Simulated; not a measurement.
**What other settings do to the phonons of BiB (model cell, started as layered BN type)**

Which inputs matter for the phonons of BiB (model cell, started as layered BN type), and which break the run?

Calculated with an electronic-structure code; DFT LDA, scalar-relativistic, plane waves, PAW.

The structure was built from a prototype and need not be the compound's stable phase.

### Step 1. Set-up

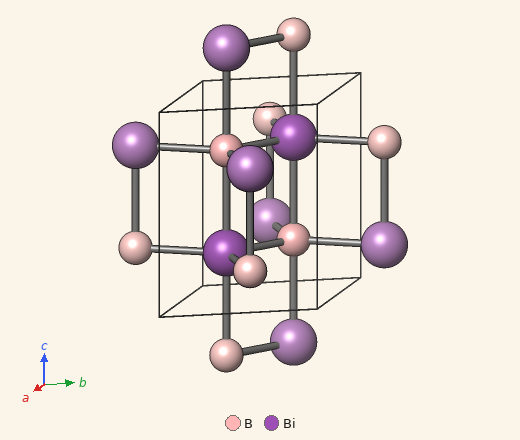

Start, viewed slightly off an axis; boron pink, bismuth purple. Some periodic images of atoms are drawn too.

### Step 2. Zone-centre response

The cell comes from relaxations at this level that are not shown. The zone centre comes first: it holds the modes that light can see, as far as symmetry allows. No field response is asked, since the mesh shows no gap.

Input file input.yaml:

```yaml
crystal:
  lattice:
    - [4.1624801381, -2.9003e-06, 0.0]
    - [-2.0812375574, 3.6048149925, 0.0]
    - [0.0, 0.0, 5.3326373303]
  atoms:
    - { symbol: B, position: [0.3333333333, 0.6666666667, 0.25] }
    - { symbol: B, position: [0.6666666667, 0.3333333333, 0.75] }
    - { symbol: Bi, position: [0.6666666667, 0.3333333333, 0.25] }
    - { symbol: Bi, position: [0.3333333333, 0.6666666667, 0.75] }
kpoints:
  mp_grid: { grid: [12, 12, 8] }
hamiltonian:
  xc: lda
scf:
  occupations: { method: methfessel_paxton, width: 0.2 }
output:
  eigenvalues: true
phonons:
  method: dfpt
```

Command:

```
$ dft run input.yaml --threads 4 --pin off --max-ram 7168MiB --backend cpu --events-out ev --progress --plain --runs-dir out
```

Numbers of over 12 decimals in the logs are rounded to 6 here.

The program printed:

```text
Engine: dft, x86_64-unknown-linux-gnu
Pseudopotentials: kind: paw
Pseudopotential: B, paw, valence charge 3, recommended cutoff 420 eV (normal), B.paw
Pseudopotential: Bi, paw, valence charge 15, recommended cutoff 420 eV (normal), Bi.paw
Functional definition: SPW92
  exchange = slater_x
  correlation = pw_c
Crystal: 4 atoms, lattice volume = 80.016 Å³
Basis set: ecut = 420 eV, 1559 PW (Γ), exchange–correlation on 60×60×72 points (8 copies of the dense FFT grid, shifted against one another)
Bands: 22, of which v1, the nominal top of the filled ones, is band 18 counted from 1 (17 counted from 0)
Symmetry: 24 space group operations
k-points: 320 of 1152 (irreducible under 2 space group operations, time reversal used)
Non-local potential: B, projectors of the file, l = 0: 2, l = 1: 2, l = 2: 1
Non-local potential: Bi, projectors of the file, l = 0: 2, l = 1: 2, l = 2: 2, l = 3: 2
PAW form: soft (Blöchl's): semilocal exchange-correlation on the pseudo side does not see the compensation charge
PAW frozen core: B, regenerated for the run's functional, and the local potential with it (the file was generated under x = pbe(κ = 0.804, μ = 0.219515), c = pbe(β = 0.066725))
PAW frozen core: Bi, regenerated for the run's functional, and the local potential with it (the file was generated under x = pbe(κ = 0.804, μ = 0.219515), c = pbe(β = 0.066725))
PAW one-centre angular grid: B, 110 points (default); XC on 64 Gauss nodes
PAW one-centre angular grid: Bi, 590 points (default); XC on 64 Gauss nodes
Initial density: superposition of atomic densities (neutral atoms: chi_scale 0, normalization atom), corrected by the library's trained network
Initial wavefunctions: pseudopotential atomic-orbital guess
Functional: x = slater, c = lda
SCF iter   1: F=—  HF=-24466.469499 eV  |F-HF|=—  |Δ(HF+E_count)|=         —  Δρ=7.18e-3  dr2=5.84e-2  ethr=1.77e-3  ⟨swp⟩=5.1  Hψ=32650  notcnv=0
preconditioner: auto → LDOS  [metal: Δε(μ)=0.031 eV  Ē_g=17.772 eV  σ=0.200 eV  W_gap=0.13  n_scr=22 (ndim 8)  ℏωp=24.9 eV  f_vac=0.018  D(μ)=1.63/eV (n_scr^D=8)  β→1.0]
SCF iter   2: F=—  HF=-24466.452090 eV  |F-HF|=—  |Δ(HF+E_count)|=   1.74e-2  S|Δr|=    0.00e0  Δρ=1.42e-3  dr2=7.86e-4  ethr=1.62e-4  ⟨swp⟩=2.1  Hψ=10960  notcnv=0
SCF iter   3: F=—  HF=-24466.452101 eV  |F-HF|=—  |Δ(HF+E_count)|=   1.10e-5  S|Δr|=    0.00e0  Δρ=4.87e-4  dr2=1.45e-4  ethr=2.18e-6  ⟨swp⟩=2.0  Hψ=12803  notcnv=0
SCF iter   4: F=—  HF=-24466.452027 eV  |F-HF|=—  |Δ(HF+E_count)|=   7.40e-5  S|Δr|=    0.00e0  Δρ=7.89e-5  dr2=6.98e-6  ethr=4.03e-7  ⟨swp⟩=2.0  Hψ=12744  notcnv=0
SCF iter   5: F=—  HF=-24466.452022 eV  |F-HF|=—  |Δ(HF+E_count)|=   5.82e-6  S|Δr|=    0.00e0  Δρ=1.23e-5  dr2=1.24e-7  ethr=1.94e-8  ⟨swp⟩=3.0  Hψ=13994  notcnv=0
SCF iter   6: F=—  HF=-24466.452025 eV  |F-HF|=—  |Δ(HF+E_count)|=   3.37e-6  S|Δr|=    0.00e0  Δρ=1.13e-6  dr2=7.88e-10  ethr=3.44e-10  ⟨swp⟩=3.0  Hψ=13103  notcnv=0
SCF iter   7: F=—  HF=-24466.452025 eV  |F-HF|=—  |Δ(HF+E_count)|=  1.75e-10  S|Δr|=    0.00e0  Δρ=1.58e-7  dr2=2.47e-11  ethr=2.19e-12  ⟨swp⟩=2.3  Hψ=11010  notcnv=0
SCF iter   8: F=-24466.452025 eV  HF=-24466.452025 eV  |F-HF|=7.28e-12  |Δ(HF+E_count)|=  1.46e-10  S|Δr|=    0.00e0  Δρ=1.51e-8  dr2=1.62e-13  ethr=1.00e-12  ⟨swp⟩=6.3  Hψ=36473  notcnv=0
SCF 1 converged in 8 iterations: F = -24466.452025 eV  dr2 = 1.62e-13
  greatest PAW one-centre occupation: 0.988 electrons in one spin orbital (limit 2), on the Bi atom at site 3 (counted from 0), in its partial waves of l = 2
DFPT response loops at Γ: preconditioner auto → Kerker (q_TF=auto, 2.388 Å⁻¹) (partly filled bands, converged f_vac=0.012); β = 1.00, the filter's whole step (`scf.mixing.beta` (0.50) is not read by the response loops under this deck's `scf.mixing.preconditioner`; to damp them name `kerker` or `kerker_dos`, under which they read `scf.mixing.beta`, and type it under 1.00, their step now; both keys bind the ground state too); Broyden in place of MSR1
SCF converged after 8 iterations
Stability not checked: this state was not tested for a lower state beside it, because cold or Methfessel-Paxton smearing, or corrected tetrahedra, fill the levels in a way that the test cannot read (fill_not_monotonic; see scf.lower_state_search)
Free energy (F): -24466.452025 eV
Harris-Foulkes:  -24466.452025 eV  (|F-HF|=7.28e-12)
Internal energy: -24466.453569 eV  (E = F + TS)
E sigma→0 (E₀):  -24466.452411 eV
Entropy (-TS):   0.001544 eV (0.386 meV/atom)
Fermi energy:    10.358807 eV
--- Per-component energies (eV) ---
  E_band       = -170.839768
  E_kinetic    = 695.927444
  E_local      = -3072.874993  (includes V_loc(G=0)·N_el)
  E_nonlocal   = 1156.144145
  E_hartree    = 999.228628
  E_xc         = -361.443065
  E_vxc        = -361.145238  (∫ρ·V_xc dr)
  E_paw        = -20853.168486  (= ΣΔE_a)
  E_vpaw       = -587.347323  (= ΣTr[D̂ρ^β])
  E_aug_tail   = -0.001070  (compensation charges beyond the density's cutoff)
  E_ewald      = -3030.348070
  E_core_change = 0.081899  (= ΣΔE_core)
  E_smearing   = 0.001544  (= −TS)
  E_closure    = 0.000000  (closes the sum)
  Σ components = -24466.452025   (vs F -24466.452025, Δ=0.00e0)
--- Band table (eV; the first three rows and the last of 320) ---
  k-point 0: bands = [... 14 lower, 7.7741, 7.7741, 10.3778, 10.3778, 10.8010, 11.1391, 12.4827, 12.4827]
  k-point 1: bands = [... 14 lower, 7.8502, 7.8502, 9.9679, 10.2444, 10.2444, 12.0360, 12.5391, 12.5391]
  k-point 2: bands = [... 14 lower, 8.0733, 8.0733, 9.1053, 9.8840, 9.8840, 12.6723, 12.7266, 12.7266]
  k-point 319: bands = [... 14 lower, 6.3427, 6.3427, 11.1147, 11.1147, 12.1747, 12.1747, 13.9036, 13.9036]
--- Phonons (Γ-DFPT): 4 representative perturbations + reference, on 320 of 1152 k-points (Σ response iterations 12) ---
  k mesh reduced under 2 symmetry operations, with k and −k counted as one. Each operation leaves every solved perturbation unchanged. A smaller set is not used because it would not reduce the number of displacements times k-points to solve
  ASR residual: 1.210e-5 → 0.000e0 eV/Å²; symmetrization residual: 8.945e-5 eV/Å²
  ASR residual per site (eV/Å²): 1.21e-5 1.21e-5 1.04e-5 1.04e-5
  Γ frequencies (cm⁻¹): -135.13 -90.36 0.00 0.00 0.00 76.02 76.02 144.45 459.60 459.60 475.55 475.55
  non-analytic LO–TO correction: not included (Born effective charges unavailable; polar crystals: no LO–TO splitting at Γ)
```

Elapsed: 33 s, on 4 threads of Intel Xeon 6975P-C (Granite Rapids), shared host; peak memory 2.4 GiB.

In the SCF lines HF is the Harris–Foulkes energy and dr2 the Hartree energy of the density residual, in eV; the loop may stop once dr2 is under the threshold and the program's other checks hold. Hψ counts applications of the Hamiltonian.

Numbers from this step:

| Quantity | Value |
| --- | --- |
| volume per atom | 20.00 Å³ |
| gap on the k-mesh | 0 eV |
| sum-rule residual before enforcement | 1.21e-5 eV/Å² |
| point group | 6/mmm |
| highest optical mode at the zone centre (no LO-TO term) | 475.6 cm⁻¹ |
| lowest optical zone-centre mode | -135.1 cm⁻¹ |

Patterns of degenerate modes are one choice out of their space. Modes at Γ, with each element's share of the kinetic energy (negative means imaginary):

```
mode  frequency (cm⁻¹)  symmetry  B %  Bi %
   1            -135.1       A2u   95     5
   2             -90.4       B1g   51    49
   3               0.0  acoustic    5    95
   4               0.0  acoustic    5    95
   5               0.0  acoustic    5    95
   6              76.0       E2g    4    96
   7              76.0       E2g    4    96
   8             144.4       B1g   49    51
   9             459.6       E1u   95     5
  10             459.6       E1u   95     5
  11             475.6       E2g   96     4
  12             475.6       E2g   96     4
```

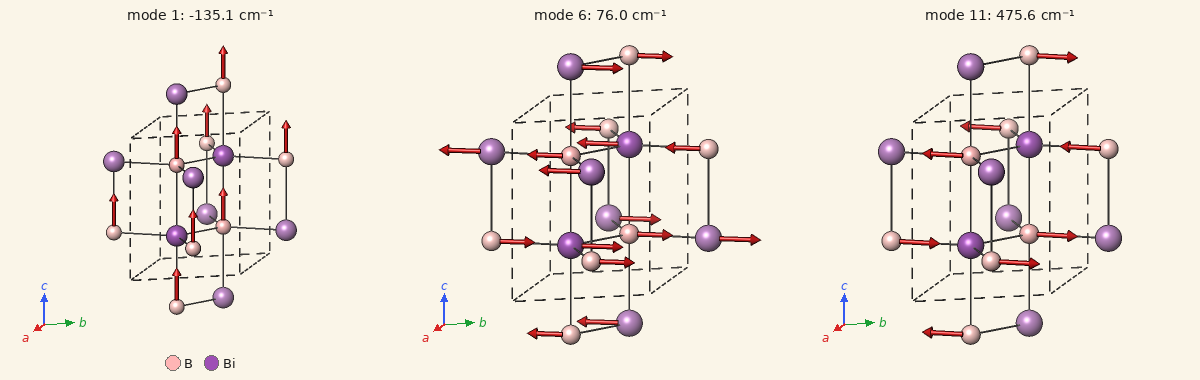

Displacement patterns of modes 1, 6 and 11 at Γ; arrows are exaggerated. Some periodic images of atoms are drawn too.

Before it was imposed, the acoustic sum rule was missed by 1.2e-5 eV/Å². Small misses are needed for a sound result but don't prove that mesh and cutoff are converged. The lowest optical mode is imaginary, 135.1i cm⁻¹, so the energy falls along it.

### Step 3. Response at finite wavevector

Stability and thermal properties need the whole zone. Linear response on a 3×3×2 q mesh gives force constants as far as a supercell of that size would.

Changes to input.yaml since step 2:

```diff
@@ -20 +20,9 @@
   method: dfpt
+  qmesh: [3, 3, 2]
+  temperatures: { t_max: 1000, t_step: 50 }
+  qpath:
+    path:
+      - [[0.0, 0.0, 0.0], [0.5, 0.0, 0.0], [0.33333333, 0.33333333, 0.0], [0.0, 0.0, 0.0], [0.0, 0.0, 0.5], [0.5, 0.0, 0.5], [0.33333333, 0.33333333, 0.5], [0.0, 0.0, 0.5]]
+      - [[0.5, 0.0, 0.5], [0.5, 0.0, 0.0]]
+      - [[0.33333333, 0.33333333, 0.5], [0.33333333, 0.33333333, 0.0]]
+    npoints: 10
```

The program printed:

```text
Warning: phonons: the dynamical matrix that this run interpolates holds no multipole term above the dipole-dipole one, and a site of this crystal is no centre of inversion, so its interpolated transverse optical and acoustic branches and sound speeds can stay off near Gamma, and the density of states and the thermodynamics with them. What a run solves at a wave vector of phonons.qpoints, Gamma apart, where the deck admits one, is free of this, and under fd what a larger phonons.supercell samples
[...]
Crystal: 4 atoms, lattice volume = 80.016 Å³
Basis set: ecut = 420 eV, 1559 PW (Γ), exchange–correlation on 60×60×72 points (8 copies of the dense FFT grid, shifted against one another)
Bands: 22, of which v1, the nominal top of the filled ones, is band 18 counted from 1 (17 counted from 0)
Symmetry: 24 space group operations
k-points: 95 of 1152
[...]
SCF iter   1: F=—  HF=-24466.469335 eV  |F-HF|=—  |Δ(HF+E_count)|=         —  Δρ=7.19e-3  dr2=5.85e-2  ethr=1.77e-3  ⟨swp⟩=5.1  Hψ=9639  notcnv=0
[...]
SCF iter   8: F=-24466.452025 eV  HF=-24466.452025 eV  |F-HF|=3.64e-12  |Δ(HF+E_count)|=  1.75e-10  S|Δr|=    0.00e0  Δρ=6.82e-8  dr2=2.27e-12  ethr=1.00e-12  ⟨swp⟩=6.6  Hψ=11415  notcnv=0
SCF 1 converged in 8 iterations: F = -24466.452025 eV  dr2 = 2.27e-12
[...]
iter 1 solved again at ethr=4.02e-8 eV; its pass at ethr=3.10e-3 eV (dr2=1.45e-5 eV) is discarded
SCF iter   1: F=—  HF=-24466.452029 eV  |F-HF|=—  |Δ(HF+E_count)|=         —  Δρ=5.85e-7  dr2=2.46e-10  ethr=4.02e-8  ⟨swp⟩=3.6  Hψ=16478  notcnv=0
eigensolver tolerance schedule: the retry pair's looser diagonalisation over-reported the residual by 58788.52 of it (diagonalisation noise at 3.21 of the residual, at the tolerance the schedule requests for it); recorded, not acted on — ethr = c·dr2/N_el stays at c = 1.0e-1
[...]
SCF iter   2: F=—  HF=-24466.452025 eV  |F-HF|=—  |Δ(HF+E_count)|=   3.56e-6  S|Δr|=    0.00e0  Δρ=8.04e-7  dr2=3.77e-10  ethr=1.00e-12  ⟨swp⟩=4.1  Hψ=6715  notcnv=0
[...]
SCF iter   5: F=-24466.452025 eV  HF=-24466.452025 eV  |F-HF|=3.64e-12  |Δ(HF+E_count)|=  7.28e-12  S|Δr|=    0.00e0  Δρ=1.06e-7  dr2=8.26e-12  ethr=1.00e-12  ⟨swp⟩=2.0  Hψ=4937  notcnv=0
SCF 2 converged in 5 iterations: F = -24466.452025 eV  dr2 = 8.26e-12
phonons: the bands overlap, so this run is a metal and interpolates without the dipole-dipole term. If the crystal is really an insulator or semiconductor, its LO-TO splitting is missing
NSCF: frozen V_eff on 95 k-points
[...]
DFPT response loops at q = (0, 0, 0) (fractional): preconditioner auto → Kerker (q_TF=auto, 2.388 Å⁻¹) (partly filled bands, converged f_vac=0.012); β = 1.00, the filter's whole step (`scf.mixing.beta` (0.50) is not read by the response loops under this deck's `scf.mixing.preconditioner`; to damp them name `kerker` or `kerker_dos`, under which they read `scf.mixing.beta`, and type it under 1.00, their step now; both keys bind the ground state too); Broyden in place of MSR1
[...]
SCF converged after 8 iterations
[...]
Free energy (F): -24466.452025 eV
[...]
Internal energy: -24466.453569 eV  (E = F + TS)
E sigma→0 (E₀):  -24466.452411 eV
Entropy (-TS):   0.001544 eV (0.386 meV/atom)
Fermi energy:    10.358807 eV
[...]
--- Band table (eV; the first three rows and the last of 95) ---
  k-point 0: bands = [... 14 lower, 7.7741, 7.7741, 10.3778, 10.3778, 10.8010, 11.1391, 12.4827, 12.4827]
  k-point 1: bands = [... 14 lower, 7.8502, 7.8502, 9.9679, 10.2444, 10.2444, 12.0360, 12.5391, 12.5391]
  k-point 2: bands = [... 14 lower, 8.0733, 8.0733, 9.1053, 9.8840, 9.8840, 12.6723, 12.7266, 12.7266]
  k-point 94: bands = [... 14 lower, 5.8673, 5.8673, 11.4893, 11.4893, 12.5282, 12.5282, 13.8387, 13.8387]
--- Phonons (Γ-DFPT): 4 representative perturbations + reference (Σ response iterations 12) ---
  ASR residual: 5.069e-5 → 0.000e0 eV/Å²; symmetrization residual: 4.050e-6 eV/Å²
  ASR residual per site (eV/Å²): 7.87e-6 7.87e-6 5.07e-5 5.07e-5
[...]
--- Phonons (arbitrary-q DFPT): 6 irreducible q on the 3×3×2 mesh ---
  q = [0.0000, 0.0000, 0.0000] (star 1, of the zone-centre solve; hermiticity 8.71e-7, symmetrization 3.02e-8): -135.13 -90.36 -0.00 0.00 0.00 76.02 76.02 144.45 459.60 459.60 475.55 475.55
  q = [0.0000, 0.0000, -0.5000] (star 1, 4 solved perturbations in 930 linear systems a pass and spin channel, the states on 370 of 1152 k-point pairs; hermiticity 7.81e-7, symmetrization 7.81e-8): 50.02 50.02 50.02 50.02 69.82 69.82 278.31 278.31 466.70 466.70 466.70 466.70
[...]
sum rule: each row above includes the acoustic sum rule's correction from the zone centre's row sums; it moved no ω² by more than (0.44 cm⁻¹)²
  mesh force constants: q→R imaginary residual 1.30e-16; ASR residual 5.069e-5 → 0.000e0 eV/Å²; symmetrization residual 7.105e-15 eV/Å²
  interpolated dispersion: 93 rows × 12 modes
  density of states and harmonic sums: on the 18×18×12 q-mesh, interpolated from the force constants of a 3×3×2 supercell (no non-analytic term)
  largest difference from the sums on the solved wave vectors: F 4.73e-2 eV, S 5.88e-5 and C_V 1.31e-5 eV/K
  zero-point energy: 0.149044 eV/cell   skipped modes (ω ≤ 0): 266, of them read as no rigid motion or as one in doubt: 263 (1.031e0 modes/cell left out, lowest -135.13 cm⁻¹)   left out of the sums: 8.60e-2 of the cell's modes: C_V's classical limit lies that fraction below 3 k_B per atom; for a crystal, a wire or a layer, F and S can be off by more, and a phonons.interpolated_qmesh denser along its periods is the remedy for the sampling
```

Elapsed: 4.7 min, on 4 threads; peak memory 3.6 GiB.

This step gave:

```
sum-rule residual before enforcement                    : 5.07e-5 eV/Å²
lowest frequency on the path                            : -135.1 cm⁻¹
highest frequency on the path or at a solved wavevector : 475.6 cm⁻¹
lowest mode on the q mesh (acoustic modes at Γ apart)   : -135.1 cm⁻¹
```

Frequencies (cm⁻¹) solved at each irreducible wavevector; negative means imaginary. Frequencies by wavevector, by row:

```csv
q in reciprocal lattice units,star,mode 1,mode 2,mode 3,mode 4,mode 10,mode 11,mode 12
0 0 0,1,-135.1,-90.4,0,0,459.6,475.6,475.6
0 0 -0.5,1,50,50,50,50,466.7,466.7,466.7
0 0.3333 0,6,-112.2,-63.4,29.1,74.8,415.2,448.7,449.2
0 0.3333 -0.5,6,46.3,46.3,63.2,63.2,429.8,439.9,439.9
0.3333 0.3333 0,2,-114.7,-114.7,60.4,96.5,382.3,415.6,442.8
0.3333 0.3333 -0.5,2,34.5,34.5,89.6,89.6,405.6,440.5,440.5
```

Symmetry leaves 6 wavevectors to solve. The lowest mode among them, the acoustic zeros apart, lies at Γ and is imaginary, 135.1i cm⁻¹, so the energy falls along it.

### Step 4. Test: a key typed from memory

The change under test: a key typed from memory. Against the base run the input also has no q mesh and a cap on SCF iterations.

input.yaml, the sections that differ from step 3:

```yaml
scf:
  occupations: { method: methfessel_paxton, width: 0.2 }
  max_iter: 60
phonons:
  method: dfpt
  tr2_ph: [2, 2, 2]
# crystal, kpoints, hamiltonian, output: as in step 3
```

The program printed:

```text
Error: YAML parse error: error: line 22 column 3: unknown field `tr2_ph`, expected one of method, supercell, amplitude, qpath, qmesh, interpolated_qmesh, qpoints, eigenvectors, temperatures, dr2_threshold, exx_dynamical_matrix_threshold, symmetry_images, mixed_precision, dielectric, raman, dynamical_quadrupoles, non_analytic_term, field_mesh, carrier_screening, isolated, response_accuracy, lo_to_directions, rigid_mot [...]
  --> <input>:22:3
   |
20 | phonons:
21 |   method: dfpt
22 |   tr2_ph: [2, 2, 2]
   |   ^ unknown field `tr2_ph`, expected one of method, supercell, amplitude, qpath, qmesh, interpolated_qmesh, qpoints, eigenvectors, temperatures, dr2_threshold, exx_dynamical_matrix_threshold, symmetry_images, mixed_precision, dielectric, raman, dynamical_quadrupoles, non_analytic_term, field_mesh, carrier_screening, isolated, response_accuracy, lo_to_directions, rigid_motions, displaced_sites, displacement_patterns, masses, electron_phonon_deformation_potentials, third_order, lattice_thermal_conductivity, electrical_resistivity, superconductivity, electron_phonon_force_constants, electron_occupations, carrier_mobility, self_consistent, thermal_expansion, commensurate_couplings
```

It took 0.02 s on 4 threads; peak memory 0.04 GiB.

The program refused the input before any cycle.

The program's message: “Error: YAML parse error: error: line 22 column 3: unknown field `tr2_ph`, expected one of method, supercell, amplitude, qpath, qmesh, interpolated_qmesh, qpoints, eigenvectors, temperatures, dr2_thres …”

A key was misspelt on purpose.

(Continued in part 2 of 2.)

[Logs are printed without paths, hosts, clocks, repeated set-up lines and the standing remarks that a program may print on its own settings, such as how far it seeks lower states.]

[Hosts, paths, dates, database ids (printed as entryN), source tags and the programs' standing remarks are cut or masked in the printed files.]
